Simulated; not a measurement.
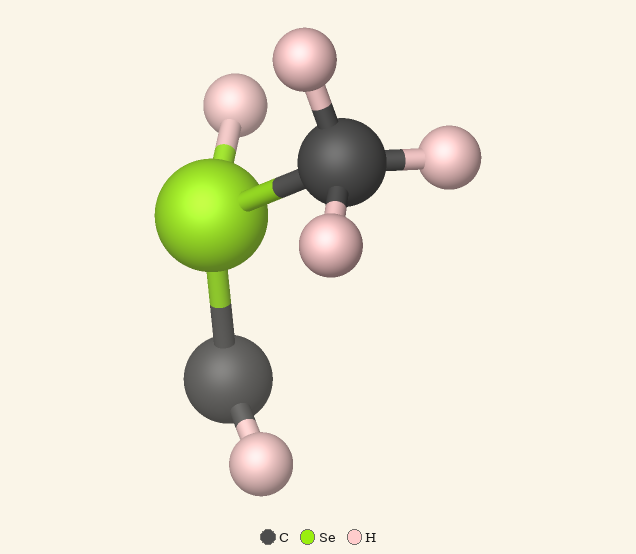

The species has charge +1 and is a spin singlet. The computed structure is the end point of a PBE0-D4/def2-TZVP optimisation. No frequency run is at hand to confirm it as a minimum. Properties computed with RKS r2SCAN-D4/def2-TZVPP.

Computed properties:

The species is C2H5Se(+).
- dispersion correction: −2.5 kJ/mol

The r2SCAN-D4/def2-TZVPP run behind this (8 atoms in its input) took 5 s of wall time on 2 threads of Intel Xeon Platinum 8259CL. The host was shared, so the time is rough. The program was a development build.
